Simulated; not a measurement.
# Run report: Zr₄S₇Cl, geometry relaxation (part 1 of 2)

The run: geometry relaxation of Zr₄S₇Cl (slab, 12 atoms in the cell). Method and program: DFT PBE+D3(BJ), scalar-relativistic, plane waves, PAW, spin-polarised.

It belongs to a series of runs on one base structure; here: Cl in place of S, atoms relaxed. Figures and captions count atoms from 1; the log counts them from 0 in places.

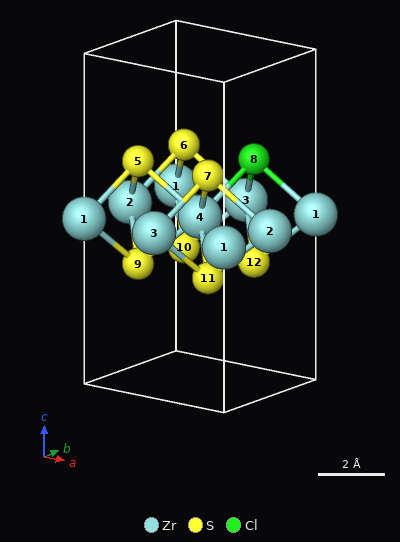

Figure 1. The starting structure (ball-and-stick view of the cell of the calculation, with the vacuum cut short, seen slightly off an axis; atoms are numbered from 1 in the order of the input).

## Input file
```yaml
crystal:
  lattice:
    - [7.0862793925, 0.0, 0.0]
    - [-3.5431396962, 6.1368979722, 0.0]
    - [0.0, 0.0, 23.1522369528]
  atoms:
    - { symbol: Zr, position: [0.0, 0.0, 0.5000001136] }
    - { symbol: Zr, position: [0.0, 0.5, 0.5000001136] }
    - { symbol: Zr, position: [0.5, 0.0, 0.5000001136] }
    - { symbol: Zr, position: [0.5, 0.5, 0.5000001136] }
    - { symbol: S, position: [0.1666666667, 0.3333333333, 0.5680762934] }
    - { symbol: S, position: [0.1666666667, 0.8333333333, 0.5680762934] }
    - { symbol: S, position: [0.6666666667, 0.3333333333, 0.5680762934] }
    - { symbol: Cl, position: [0.6666666667, 0.8333333333, 0.5680762934], spin: 1.0 }
    - { symbol: S, position: [0.1666666667, 0.3333333333, 0.4319237066] }
    - { symbol: S, position: [0.1666666667, 0.8333333333, 0.4319237066] }
    - { symbol: S, position: [0.6666666667, 0.3333333333, 0.4319237066] }
    - { symbol: S, position: [0.6666666667, 0.8333333333, 0.4319237066] }
basis:
  ecutwfc: 420.0
  fft_grid_basis: typed
kpoints:
  mp_grid: { grid: [6, 6, 1] }
hamiltonian:
  xc: pbe
  dispersion: d3bj
  pseudopotentials: { kind: paw }
scf:
  occupations: { method: gaussian, width: 0.05 }
output:
  forces: true
  eigenvalues: true
  populations: true
efield:
  axis: 3
  dipole_correction: true
  ramp_width: 0.04
magnetization:
  spin_polarized: true
relax:
  adjacent_minimum: "off"
  f_tol: 0.04
  max_steps: 40
```

Command:
```bash
dft run input.yaml --threads 4 --pin off --max-ram 8847MiB --backend cpu --events-out ev --progress --plain --runs-dir out
```

## What the program printed
```
Engine: dft, x86_64-unknown-linux-gnu
Pseudopotentials: kind: paw
Pseudopotential: Zr, paw, valence charge 12, recommended cutoff 420 eV (normal), Zr.paw
Pseudopotential: S, paw, valence charge 6, recommended cutoff 420 eV (normal), S.paw
Pseudopotential: Cl, paw, valence charge 7, recommended cutoff 420 eV (normal), Cl.paw
Functional definition: PBE
  parameter kappa = 0.804
  parameter beta = 0.06672455060314922
  exchange = pbe_x(kappa = kappa, mu = beta*pi^2/3)
  correlation = pbe_c(beta = beta)
Crystal: 12 atoms, lattice volume = 1006.839 Å³
Basis set: ecut = 420 eV, 19763 PW (Γ), exchange–correlation on 96×96×320 points (8 copies of the dense FFT grid, shifted against one another)
Bands: 61, of which v1, the nominal top of the filled ones, is band 49 counted from 1 (48 counted from 0)
Symmetry: 6 space group operations
k-points: 7 of 36 (time reversal used)
Non-local potential: Zr, projectors of the file, l = 0: 3, l = 1: 2, l = 2: 2, l = 3: 2
Non-local potential: S, projectors of the file, l = 0: 2, l = 1: 2, l = 2: 2
Non-local potential: Cl, projectors of the file, l = 0: 2, l = 1: 2, l = 2: 2
PAW form: soft (Blöchl's): semilocal exchange-correlation on the pseudo side does not see the compensation charge
PAW one-centre angular grid: Zr, 590 points (default); XC on 64 Gauss nodes
PAW one-centre angular grid: S, 110 points (default); XC on 64 Gauss nodes
PAW one-centre angular grid: Cl, 110 points (default); XC on 64 Gauss nodes
Initial density: superposition of atomic densities (neutral atoms: chi_scale 0, normalization atom)
Starting moments: Σ|m| = 1 μB on 1 of 12 sites
Initial wavefunctions: pseudopotential atomic-orbital guess
Functional: x = pbe(κ = 0.804, μ = 0.2195149727645171), c = pbe(β = 0.06672455060314922)
SCF iter   1: F=—  HF=-24151.831221 eV  |F-HF|=—  |Δ(HF+E_count)|=         —  Δρ=1.33e-2 (↑1.33e-2 ↓1.32e-2)  dr2=1.19e1  dr2_m=1.75e-1  M=0.261 μB ∫|m|=0.321 μB  β_m=0.41  ethr=3.10e-3  p=-0.000 e·Å  D=-1.76e-8 V/Å  ΔV_dip=0.00 eV  dr2_dipole=1.08e-1  V_vac-E_F(+/−)=6.54/6.54 eV  ⟨swp⟩=8.4  Hψ=3976  notcnv=0  defer=8
Mixer restart at iter 1: flushing history
efield: sawtooth ramp at fractional position 0.9800 (placed from the atoms, in the widest stretch of the axis that holds none; the zero of the levels goes with the place), width 0.0400; the density the first Hamiltonian is built on has a dipole p = -0.000 e·Å; the dipole correction subtracts the counter field D = -1.76e-8 V/Å, which shifts the + side's vacuum level by +0.00 eV against the − side's; the planar-averaged density in the ramp window peaks in size at 1.7e-7 e/Å³
preconditioner: auto → LDOS  [metal: Δε(μ)=0.011 eV  Ē_g=8.269 eV  σ=0.050 eV  W_gap=0.12  n_scr=96 (ndim 8)  ℏωp=9.4 eV  f_vac=0.694  D(μ)=18.36/eV (n_scr^D=96)]
spin=Collinear: LDOS preconditioning applied to the charge; magnetization (m = ρ↑ − ρ↓) channel mixes plain (no charge-response kernel on spin).
SCF iter   2: F=—  HF=-24150.192503 eV  |F-HF|=—  |Δ(HF+E_count)|=    1.64e0  Δρ=9.35e-3 (↑9.35e-3 ↓9.26e-3)  dr2=6.18e0  dr2_m=7.48e-2  M=0.287 μB ∫|m|=0.320 μB  β_m=0.51  ethr=3.10e-3  p=0.012 e·Å  D=2.23e-3 V/Å  ΔV_dip=-0.05 eV  dr2_dipole=7.71e-2  V_vac-E_F(+/−)=6.07/6.13 eV  ⟨swp⟩=2.0  Hψ=1439  notcnv=0  defer=59
density mixer auto → msr1: a metal under ldos (density of states about μ 0.73 of a free-electron gas's, 96 screened modes)
SCF iter   3: F=—  HF=-24149.178822 eV  |F-HF|=—  |Δ(HF+E_count)|=    1.01e0  Δρ=4.75e-3 (↑4.45e-3 ↓4.75e-3)  dr2=1.66e0  dr2_m=3.35e-3  M=0.454 μB ∫|m|=0.461 μB  β_m=0.75  ethr=3.10e-3  p=0.036 e·Å  D=6.47e-3 V/Å  ΔV_dip=-0.15 eV  dr2_dipole=2.78e-2  V_vac-E_F(+/−)=5.51/5.66 eV  ⟨swp⟩=2.4  Hψ=1419  notcnv=0  defer=59
SCF iter   4: F=—  HF=-24149.180920 eV  |F-HF|=—  |Δ(HF+E_count)|=   2.10e-3  Δρ=1.83e-3 (↑1.23e-3 ↓1.83e-3)  dr2=1.66e-1  dr2_m=4.84e-3  M=0.957 μB ∫|m|=0.978 μB  β_m=0.87  ethr=1.71e-3  p=0.059 e·Å  D=1.07e-2 V/Å  ΔV_dip=-0.25 eV  dr2_dipole=1.54e-3  V_vac-E_F(+/−)=5.49/5.74 eV  ⟨swp⟩=2.3  Hψ=1124  notcnv=0  defer=63
SCF iter   5: F=—  HF=-24149.239076 eV  |F-HF|=—  |Δ(HF+E_count)|=         —  Δρ=6.07e-4 (↑6.07e-4 ↓5.29e-4)  dr2=2.04e-2  dr2_m=4.13e-4  M=1.000 μB ∫|m|=1.093 μB  β_m=0.87  ethr=1.72e-4  p=0.066 e·Å  D=1.18e-2 V/Å  ΔV_dip=-0.27 eV  dr2_dipole=8.68e-5  V_vac-E_F(+/−)=5.67/5.95 eV  ⟨swp⟩=2.9  Hψ=1348  notcnv=0  defer=63
SCF iter   6: F=—  HF=-24149.243121 eV  |F-HF|=—  |Δ(HF+E_count)|=   4.04e-3  Δρ=2.89e-4 (↑2.67e-4 ↓2.89e-4)  dr2=7.08e-3  dr2_m=8.90e-5  M=1.000 μB ∫|m|=1.108 μB  β_m=0.94  ethr=2.10e-5  p=0.072 e·Å  D=1.29e-2 V/Å  ΔV_dip=-0.30 eV  dr2_dipole=1.72e-5  V_vac-E_F(+/−)=5.66/5.96 eV  ⟨swp⟩=2.2  Hψ=1352  notcnv=0  defer=62
SCF iter   7: F=—  HF=-24149.244402 eV  |F-HF|=—  |Δ(HF+E_count)|=   1.28e-3  Δρ=1.74e-4 (↑1.54e-4 ↓1.74e-4)  dr2=2.37e-3  dr2_m=4.33e-6  M=1.000 μB ∫|m|=1.110 μB  β_m=0.89  ethr=7.30e-6  p=0.068 e·Å  D=1.22e-2 V/Å  ΔV_dip=-0.28 eV  dr2_dipole=2.03e-5  V_vac-E_F(+/−)=5.68/5.96 eV  ⟨swp⟩=2.0  Hψ=1220  notcnv=0  defer=62
SCF iter   8: F=—  HF=-24149.244519 eV  |F-HF|=—  |Δ(HF+E_count)|=   1.17e-4  Δρ=7.40e-5 (↑5.99e-5 ↓7.40e-5)  dr2=5.31e-4  dr2_m=2.25e-6  M=1.000 μB ∫|m|=1.114 μB  β_m=0.83  ethr=2.45e-6  p=0.071 e·Å  D=1.27e-2 V/Å  ΔV_dip=-0.29 eV  dr2_dipole=9.72e-6  V_vac-E_F(+/−)=5.68/5.97 eV  ⟨swp⟩=2.0  Hψ=1260  notcnv=0  defer=62
SCF iter   9: F=—  HF=-24149.244468 eV  |F-HF|=—  |Δ(HF+E_count)|=   5.12e-5  Δρ=3.47e-5 (↑3.30e-5 ↓3.47e-5)  dr2=5.05e-5  dr2_m=2.23e-6  M=1.000 μB ∫|m|=1.113 μB  β_m=0.91  ethr=5.47e-7  p=0.070 e·Å  D=1.25e-2 V/Å  ΔV_dip=-0.29 eV  dr2_dipole=9.23e-8  V_vac-E_F(+/−)=5.68/5.97 eV  ⟨swp⟩=2.0  Hψ=1219  notcnv=0  defer=62
SCF iter  10: F=—  HF=-24149.244550 eV  |F-HF|=—  |Δ(HF+E_count)|=   8.20e-5  Δρ=1.28e-5 (↑1.28e-5 ↓1.15e-5)  dr2=8.12e-6  dr2_m=3.14e-7  M=1.000 μB ∫|m|=1.111 μB  β_m=0.86  ethr=5.21e-8  p=0.070 e·Å  D=1.25e-2 V/Å  ΔV_dip=-0.29 eV  dr2_dipole=2.70e-8  V_vac-E_F(+/−)=5.68/5.97 eV  ⟨swp⟩=2.0  Hψ=1332  notcnv=0  defer=62
SCF iter  11: F=—  HF=-24149.244556 eV  |F-HF|=—  |Δ(HF+E_count)|=   6.05e-6  Δρ=7.95e-6 (↑7.95e-6 ↓4.90e-6)  dr2=1.81e-6  dr2_m=1.62e-7  M=1.000 μB ∫|m|=1.111 μB  β_m=0.93  ethr=8.37e-9  p=0.070 e·Å  D=1.25e-2 V/Å  ΔV_dip=-0.29 eV  dr2_dipole=4.08e-11  V_vac-E_F(+/−)=5.68/5.97 eV  ⟨swp⟩=12.0  Hψ=4079  notcnv=0
SCF iter  12: F=-24149.244559 eV  HF=-24149.244558 eV  |F-HF|=7.73e-7  |Δ(HF+E_count)|=   2.33e-6  Δρ=3.86e-6 (↑3.86e-6 ↓2.59e-6)  dr2=5.71e-7  dr2_m=2.14e-8  M=1.000 μB ∫|m|=1.111 μB  ethr=1.87e-9  p=0.070 e·Å  D=1.25e-2 V/Å  ΔV_dip=-0.29 eV  dr2_dipole=1.21e-8  V_vac-E_F(+/−)=5.68/5.97 eV  ⟨swp⟩=4.6  Hψ=2445  notcnv=0
SCF 1 converged in 12 iterations: F = -24149.244559 eV  dr2 = 5.71e-7
  greatest PAW one-centre occupation: 0.996 electrons in one spin orbital (limit 2), on the Zr atom at site 3 (counted from 0), in its partial waves of l = 0
relax step   1: F+E_penalty+E_count = -24149.24455897 eV  Δ(F+E_penalty+E_count) = +0.000e0 eV  max|allowed force component| = 1.169e0 eV/Å  Δτ_max = 0.0000 Å  (12 SCF iters, dr2 threshold 4.00e-5 eV, accepted)
Initial density: handed on by an earlier stage of this run
Starting moments: Σ|m| = 1 μB on 1 of 12 sites; this step starts from the density that it was given
Initial wavefunctions: those handed on with the density
iter 1 solved again at ethr=1.06e-3 eV; its pass at ethr=3.10e-3 eV (dr2=1.02e0 eV) is discarded
SCF iter   1: F=—  HF=-24149.567364 eV  |F-HF|=—  |Δ(HF+E_count)|=         —  Δρ=4.32e-3 (↑4.32e-3 ↓2.70e-3)  dr2=1.04e0  dr2_m=2.68e-2  M=0.886 μB ∫|m|=1.047 μB  β_m=1.00  ethr=1.06e-3  p=0.070 e·Å  D=1.25e-2 V/Å  ΔV_dip=-0.29 eV  dr2_dipole=3.97e-2  V_vac-E_F(+/−)=5.78/6.07 eV  ⟨swp⟩=1.2  Hψ=3224  notcnv=0  defer=43
efield: sawtooth ramp at fractional position 0.9800 (handed on by an earlier solve), width 0.0400; the density the first Hamiltonian is built on has a dipole p = 0.070 e·Å; the dipole correction subtracts the counter field D = 1.25e-2 V/Å, which shifts the + side's vacuum level by -0.29 eV against the − side's; the planar-averaged density in the ramp window peaks in size at 2.7e-7 e/Å³
preconditioner: auto → Resta (q_TF=auto, 1.847 Å⁻¹)  ε∞=2.5  [insulator: Δε(μ)=0.056 eV  Ē_g=7.634 eV  σ=0.050 eV  W_gap=0.57  n_scr=96 (ndim 8)  ℏωp=9.4 eV  f_vac=0.704  D(μ)=4.22/eV (n_scr^D=6)  ε∞_Penn≈2.5  vacuum switching on, ρ_ref=4.2e-3 e/Å³]
spin=Collinear: Resta preconditioning applied to the charge; magnetization (m = ρ↑ − ρ↓) channel mixes plain (no charge-response kernel on spin).
SCF iter   2: F=—  HF=-24149.498473 eV  |F-HF|=—  |Δ(HF+E_count)|=   6.89e-2  Δρ=2.30e-3 (↑2.30e-3 ↓1.66e-3)  dr2=1.79e-1  dr2_m=3.67e-3  M=1.000 μB ∫|m|=1.121 μB  β_m=1.00  ethr=1.06e-3  p=-0.011 e·Å  D=-2.05e-3 V/Å  ΔV_dip=0.05 eV  dr2_dipole=2.91e-3  V_vac-E_F(+/−)=5.88/5.83 eV  ⟨swp⟩=2.5  Hψ=1271  notcnv=0  defer=81  κ⁻¹=1.0e0(r=1)
density mixer auto → broyden: gapped, with many states about μ (density of states about μ 0.59 of a free-electron gas's, 96 screened modes)
SCF iter   3: F=—  HF=-24149.475376 eV  |F-HF|=—  |Δ(HF+E_count)|=   2.31e-2  Δρ=1.34e-3 (↑1.34e-3 ↓1.21e-3)  dr2=7.10e-2  dr2_m=1.51e-4  M=1.000 μB ∫|m|=1.123 μB  β_m=1.00  ethr=1.84e-4  p=0.011 e·Å  D=1.94e-3 V/Å  ΔV_dip=-0.04 eV  dr2_dipole=2.02e-3  V_vac-E_F(+/−)=5.85/5.89 eV  ⟨swp⟩=2.8  Hψ=1410  notcnv=0  defer=87  κ⁻¹=8.2e-2(r=2)
SCF iter   4: F=—  HF=-24149.460352 eV  |F-HF|=—  |Δ(HF+E_count)|=   1.50e-2  Δρ=7.48e-4 (↑6.37e-4 ↓7.48e-4)  dr2=1.66e-2  dr2_m=1.13e-4  M=1.000 μB ∫|m|=1.123 μB  β_m=1.00  ethr=7.32e-5  p=-0.010 e·Å  D=-1.82e-3 V/Å  ΔV_dip=0.04 eV  dr2_dipole=3.92e-5  V_vac-E_F(+/−)=5.89/5.84 eV  ⟨swp⟩=2.1  Hψ=1245  notcnv=0  defer=88  κ⁻¹=1.8e-2(r=3)
SCF iter   5: F=—  HF=-24149.461629 eV  |F-HF|=—  |Δ(HF+E_count)|=   1.28e-3  Δρ=2.79e-4 (↑2.43e-4 ↓2.79e-4)  dr2=1.89e-3  dr2_m=5.48e-5  M=1.000 μB ∫|m|=1.121 μB  β_m=1.00  ethr=1.71e-5  p=-0.012 e·Å  D=-2.20e-3 V/Å  ΔV_dip=0.05 eV  dr2_dipole=1.38e-6  V_vac-E_F(+/−)=5.87/5.82 eV  ⟨swp⟩=2.0  Hψ=1269  notcnv=0  defer=88  κ⁻¹=1.2e-3(r=4)
SCF iter   6: F=—  HF=-24149.463514 eV  |F-HF|=—  |Δ(HF+E_count)|=   1.88e-3  Δρ=9.63e-5 (↑9.63e-5 ↓9.49e-5)  dr2=2.20e-4  dr2_m=5.95e-6  M=1.000 μB ∫|m|=1.121 μB  β_m=1.00  ethr=1.95e-6  p=-0.012 e·Å  D=-2.10e-3 V/Å  ΔV_dip=0.05 eV  dr2_dipole=3.27e-6  V_vac-E_F(+/−)=5.86/5.81 eV  ⟨swp⟩=2.1  Hψ=1474  notcnv=0  defer=88  κ⁻¹=1.3e-4(r=5)
SCF iter   7: F=—  HF=-24149.463737 eV  |F-HF|=—  |Δ(HF+E_count)|=   2.23e-4  Δρ=3.96e-5 (↑3.96e-5 ↓3.63e-5)  dr2=3.29e-5  dr2_m=7.94e-7  M=1.000 μB ∫|m|=1.122 μB  β_m=1.00  ethr=2.27e-7  p=-0.011 e·Å  D=-1.90e-3 V/Å  ΔV_dip=0.04 eV  dr2_dipole=1.47e-7  V_vac-E_F(+/−)=5.86/5.82 eV  ⟨swp⟩=2.0  Hψ=1296  notcnv=0  defer=88  κ⁻¹=2.2e-5(r=6)
SCF iter   8: F=-24149.463767 eV  HF=-24149.463765 eV  |F-HF|=1.90e-6  |Δ(HF+E_count)|=   2.77e-5  Δρ=1.43e-5 (↑1.40e-5 ↓1.43e-5)  dr2=5.17e-6  dr2_m=5.56e-8  M=1.000 μB ∫|m|=1.122 μB  ethr=3.39e-8  p=-0.010 e·Å  D=-1.83e-3 V/Å  ΔV_dip=0.04 eV  dr2_dipole=2.71e-8  V_vac-E_F(+/−)=5.86/5.82 eV  ⟨swp⟩=11.2  Hψ=4118  notcnv=0
SCF 2 converged in 8 iterations: F = -24149.463767 eV  dr2 = 5.17e-6
[... from here on the iterations of each SCF are left out, up to the last one ...]
relax step   2: F+E_penalty+E_count = -24149.46376690 eV  Δ(F+E_penalty+E_count) = -2.192e-1 eV  max|allowed force component| = 4.745e-1 eV/Å  Δτ_max = 0.1948 Å  (8 SCF iters, dr2 threshold 8.55e-5 eV, accepted)
efield: sawtooth ramp at fractional position 0.9800 (handed on by an earlier solve), width 0.0400; the density the first Hamiltonian is built on has a dipole p = -0.010 e·Å; the dipole correction subtracts the counter field D = -1.83e-3 V/Å, which shifts the + side's vacuum level by +0.04 eV against the − side's; the planar-averaged density in the ramp window peaks in size at 1.7e-7 e/Å³
preconditioner: auto → Resta (q_TF=auto, 1.847 Å⁻¹)  ε∞=2.5  [insulator: Δε(μ)=0.083 eV  Ē_g=7.627 eV  σ=0.050 eV  W_gap=0.55  n_scr=96 (ndim 8)  ℏωp=9.4 eV  f_vac=0.704  D(μ)=2.61/eV (n_scr^D=4)  ε∞_Penn≈2.5  vacuum switching on, ρ_ref=4.2e-3 e/Å³]
spin=Collinear: Resta preconditioning applied to the charge; magnetization (m = ρ↑ − ρ↓) channel mixes plain (no charge-response kernel on spin).
density mixer auto → broyden: gapped, with many states about μ (density of states about μ 0.65 of a free-electron gas's, 96 screened modes)
SCF 3 converged in 8 iterations: F = -24149.509455 eV  dr2 = 4.30e-7
relax step   3: F+E_penalty+E_count = -24149.50945477 eV  Δ(F+E_penalty+E_count) = -4.569e-2 eV  max|allowed force component| = 3.309e-1 eV/Å  Δτ_max = 0.0843 Å  (8 SCF iters, dr2 threshold 1.41e-5 eV, accepted)
efield: sawtooth ramp at fractional position 0.9800 (handed on by an earlier solve), width 0.0400; the density the first Hamiltonian is built on has a dipole p = 0.009 e·Å; the dipole correction subtracts the counter field D = 1.53e-3 V/Å, which shifts the + side's vacuum level by -0.04 eV against the − side's; the planar-averaged density in the ramp window peaks in size at 2.5e-7 e/Å³
preconditioner: auto → Resta (q_TF=auto, 1.847 Å⁻¹)  ε∞=2.5  [insulator: Δε(μ)=0.175 eV  Ē_g=7.633 eV  σ=0.050 eV  W_gap=0.98  n_scr=96 (ndim 8)  ℏωp=9.4 eV  f_vac=0.704  D(μ)=0.08/eV (n_scr^D=0)  ε∞_Penn≈2.5  vacuum switching on, ρ_ref=4.2e-3 e/Å³]
spin=Collinear: Resta preconditioning applied to the charge; magnetization (m = ρ↑ − ρ↓) channel mixes plain (no charge-response kernel on spin).
density mixer auto → broyden: gapped, with many states about μ (density of states about μ 0.60 of a free-electron gas's, 96 screened modes)
SCF 4 converged in 7 iterations: F = -24149.529686 eV  dr2 = 1.16e-6
relax step   4: F+E_penalty+E_count = -24149.52968587 eV  Δ(F+E_penalty+E_count) = -2.023e-2 eV  max|allowed force component| = 1.241e-1 eV/Å  Δτ_max = 0.0615 Å  (7 SCF iters, dr2 threshold 1.80e-5 eV, accepted)
efield: sawtooth ramp at fractional position 0.9800 (handed on by an earlier solve), width 0.0400; the density the first Hamiltonian is built on has a dipole p = 0.022 e·Å; the dipole correction subtracts the counter field D = 3.95e-3 V/Å, which shifts the + side's vacuum level by -0.09 eV against the − side's; the planar-averaged density in the ramp window peaks in size at 2.4e-7 e/Å³
preconditioner: auto → Resta (q_TF=auto, 1.847 Å⁻¹)  ε∞=2.5  [insulator: Δε(μ)=0.167 eV  Ē_g=7.635 eV  σ=0.050 eV  W_gap=0.98  n_scr=96 (ndim 8)  ℏωp=9.4 eV  f_vac=0.704  D(μ)=0.12/eV (n_scr^D=0)  ε∞_Penn≈2.5  vacuum switching on, ρ_ref=4.2e-3 e/Å³]
spin=Collinear: Resta preconditioning applied to the charge; magnetization (m = ρ↑ − ρ↓) channel mixes plain (no charge-response kernel on spin).
density mixer auto → broyden: gapped, with many states about μ (density of states about μ 0.61 of a free-electron gas's, 96 screened modes)
SCF 5 converged in 7 iterations: F = -24149.532411 eV  dr2 = 5.53e-8
  greatest PAW one-centre occupation: 0.996 electrons in one spin orbital (limit 2), on the Zr atom at site 2 (counted from 0), in its partial waves of l = 0
relax step   5: F+E_penalty+E_count = -24149.53241081 eV  Δ(F+E_penalty+E_count) = -2.725e-3 eV  max|allowed force component| = 2.815e-2 eV/Å  Δτ_max = 0.0150 Å  (7 SCF iters, dr2 threshold 2.17e-6 eV, accepted)
iter 1 solved again at ethr=5.00e-11 eV; its pass at ethr=3.10e-3 eV (dr2=4.85e-8 eV) is discarded
SCF iter   1: F=—  HF=-24149.532411 eV  |F-HF|=—  |Δ(HF+E_count)|=         —  Δρ=1.22e-6 (↑1.18e-6 ↓1.22e-6)  dr2=4.85e-8  dr2_m=2.39e-9  M=1.000 μB ∫|m|=1.117 μB  β_m=1.00  ethr=5.00e-11  p=0.018 e·Å  D=3.29e-3 V/Å  ΔV_dip=-0.08 eV  dr2_dipole=2.64e-10  V_vac-E_F(+/−)=5.81/5.88 eV  ⟨swp⟩=1.0  Hψ=2100  notcnv=0
efield: sawtooth ramp at fractional position 0.9800 (handed on by an earlier solve), width 0.0400; the density the first Hamiltonian is built on has a dipole p = 0.018 e·Å; the dipole correction subtracts the counter field D = 3.29e-3 V/Å, which shifts the + side's vacuum level by -0.08 eV against the − side's; the planar-averaged density in the ramp window peaks in size at 2.4e-7 e/Å³
preconditioner: auto → Resta (q_TF=auto, 1.847 Å⁻¹)  ε∞=2.5  [insulator: Δε(μ)=0.164 eV  Ē_g=7.632 eV  σ=0.050 eV  W_gap=0.97  n_scr=96 (ndim 8)  ℏωp=9.4 eV  f_vac=0.704  D(μ)=0.13/eV (n_scr^D=0)  ε∞_Penn≈2.5  vacuum switching on, ρ_ref=4.2e-3 e/Å³]
spin=Collinear: Resta preconditioning applied to the charge; magnetization (m = ρ↑ − ρ↓) channel mixes plain (no charge-response kernel on spin).
SCF iter   2: F=-24149.532411 eV  HF=-24149.532411 eV  |F-HF|=1.04e-9  |Δ(HF+E_count)|=   2.60e-8  Δρ=7.59e-7 (↑7.59e-7 ↓7.55e-7)  dr2=2.39e-8  dr2_m=1.12e-10  M=1.000 μB ∫|m|=1.117 μB  ethr=5.00e-11  p=0.018 e·Å  D=3.29e-3 V/Å  ΔV_dip=-0.08 eV  dr2_dipole=8.95e-10  V_vac-E_F(+/−)=5.81/5.88 eV  ⟨swp⟩=2.8  Hψ=2470  notcnv=0
SCF 6 converged in 2 iterations: F = -24149.532411 eV  dr2 = 2.39e-8
relax step   6: F+E_penalty+E_count = -24149.53241082 eV  Δ(F+E_penalty+E_count) = -1.138e-8 eV  max|allowed force component| = 2.817e-2 eV/Å  Δτ_max = 0.0000 Å  (2 SCF iters, accepted)
```

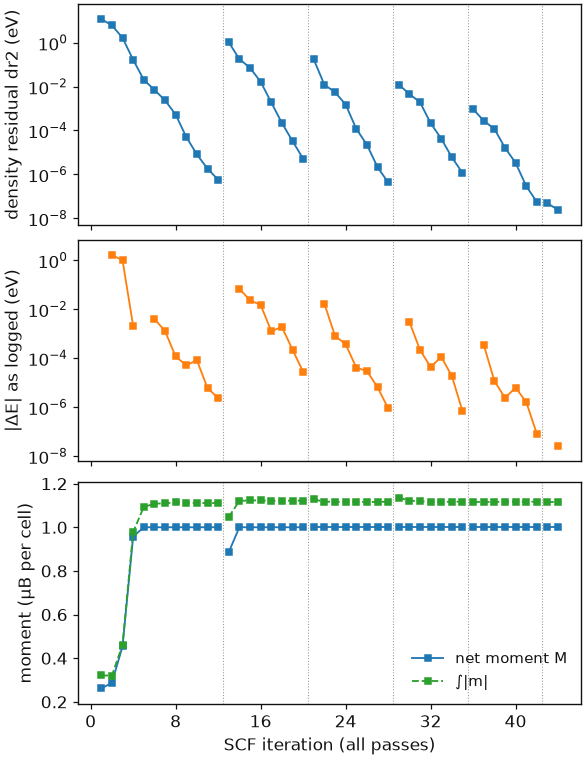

Figure 2. Convergence of the self-consistent field: density residual dr2, size of the energy change and magnetic moment against the SCF iteration. The dotted lines part the SCF passes of the relaxation: geometry steps, rejected trials and re-solves on a re-selected basis. The 6 passes take 2 to 12 iterations each, 44 in all. The net moment goes from 0.3 to 1.0 μB per cell.

Time and hardware: the PBE+D3(BJ) relaxation behind this (12 atoms in its input) took 2.1 min of wall time on 4 threads of Intel Xeon Platinum 8259CL (Skylake/Cascade Lake), with a peak memory of 2.1 GiB. The host was shared with other jobs. The program was a development build.
